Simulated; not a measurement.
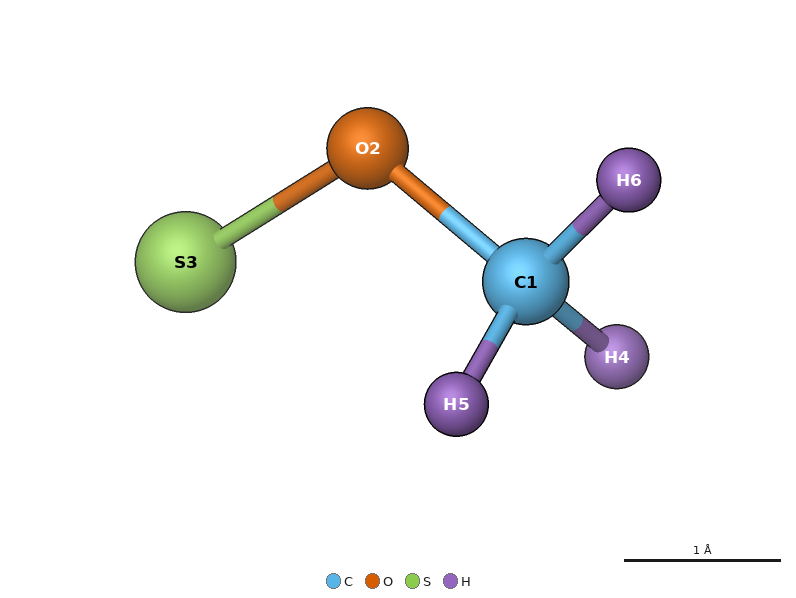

Atoms carry their numbers in the input. The species is neutral and a spin doublet. The geometry was computed by an optimisation with PBE-D4/def2-SVP. No frequency run is at hand to confirm it as a minimum.

### Describe the coordination of atom 1.

C1 has 4 neighbours (O2 at 1.43, H4 at 1.11, H5 at 1.11, H6 at 1.11 Å); the arrangement is tetrahedral.

### What is the geometry at O2?

O2 has 2 neighbours (C1 at 1.43, S3 at 1.66 Å); the arrangement is bent.

Timing: the run behind this (6 atoms in its input) needed 14 s of wall time on 2 threads of Arm Neoverse V2. The host was shared, and the program was a development build.
